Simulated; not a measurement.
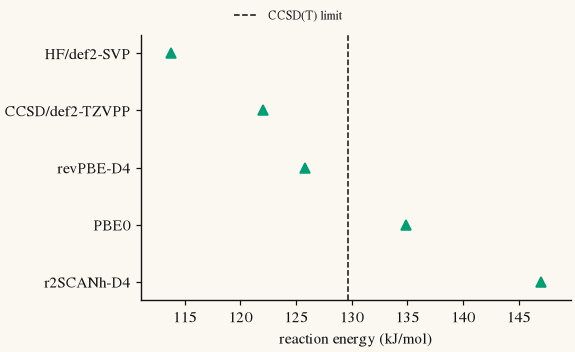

Electronic reaction energy of Si₃H₇OF (F[SiH]([SiH3])O[SiH3]) → SiH₄ ([SiH4]) + Si₂H₃OF (F[Si]O[SiH3]) [singlet] (SMILES in brackets) at several levels (functionals in def2-TZVPP unless a basis is named), isolated molecules at PBE0-D4 triple-zeta geometries, minima by their frequencies, no zero-point or thermal terms. The line is frozen-core CCSD(T) at the basis limit (MP2 extrapolated from triple and quadruple zeta, plus CCSD(T) less MP2 in a smaller set). No dispersion term is added to PBE0. The distance of HF/def2-SVP and CCSD/def2-TZVPP to the limit includes basis error. The limit lies 7.0 kJ/mol from CCSD(T)/def2-TZVPP, so the line itself is uncertain by a part of that.

**What do zero-point energy and temperature add?**

Zero-point change −9.3 kJ/mol; at 298.15 K and 1 bar the CCSD(T) limit plus thermal terms gives an enthalpy of reaction of 122.6 and a free energy of 82.1 kJ/mol (harmonic PBE0-D4 modes, ideal gas).

**Give the values.**

```tsv
level	kJ/mol	less CCSD(T) limit
HF/def2-SVP	113.7	−16.0
CCSD/def2-TZVPP	122.0	−7.7
revPBE-D4	125.8	−3.9
PBE0	134.9	5.2
r2SCANh-D4	147.0	17.3
CCSD(T) limit	129.7	0.0
```

Note: one conformer of each flexible molecule.
